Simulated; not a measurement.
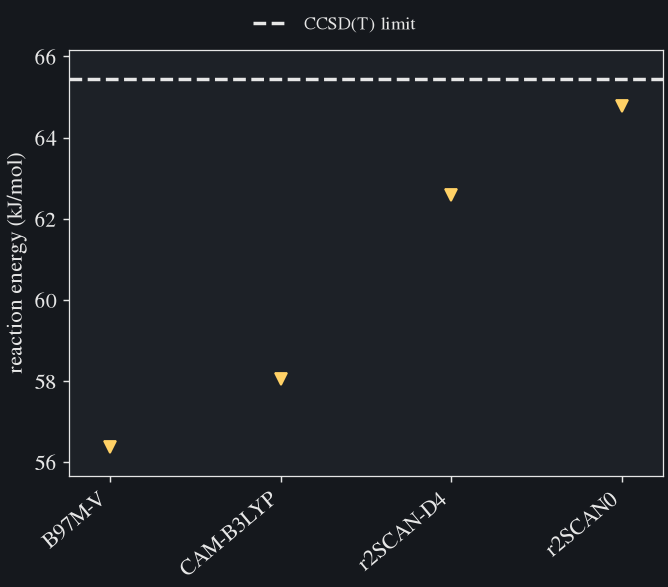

Electronic reaction energy of BICl₂ (ClB(Cl)I) + BHCl₂ (ClBCl) → B₂Cl₄ (ClB(Cl)B(Cl)Cl) + HI (I) (SMILES in brackets) at several levels (functionals in def2-TZVPP unless a basis is named), isolated molecules at PBE0-D4 triple-zeta geometries, minima by their frequencies, no zero-point or thermal terms. The line is frozen-core CCSD(T) at the basis limit (MP2 extrapolated from triple and quadruple zeta, plus CCSD(T) less MP2 in a smaller set). No dispersion term is added to CAM-B3LYP and r2SCAN0. Core potentials past Kr. The limit lies 4.8 kJ/mol from CCSD(T)/def2-TZVPP, so the line itself is uncertain by a part of that.

What do zero-point energy and temperature add?

Answer. Zero-point change −7.9 kJ/mol; at 298.15 K and 1 bar the CCSD(T) limit plus thermal terms gives an enthalpy of reaction of 61.1 and a free energy of 64.0 kJ/mol (harmonic PBE0-D4 modes, ideal gas).

Give the values.

Answer.
```
        level  kJ/mol  less CCSD(T) limit
       B97M-V    56.4                −9.1
    CAM-B3LYP    58.0                −7.4
    r2SCAN-D4    62.6                −2.9
      r2SCAN0    64.8                −0.7
CCSD(T) limit    65.4                 0.0
```

Known limits of this run: outer-core shells are correlated without core-valence functions, which makes the correlated values less sure; spin-orbit coupling is left out, and with I it can shift these values; one conformer of each flexible molecule.
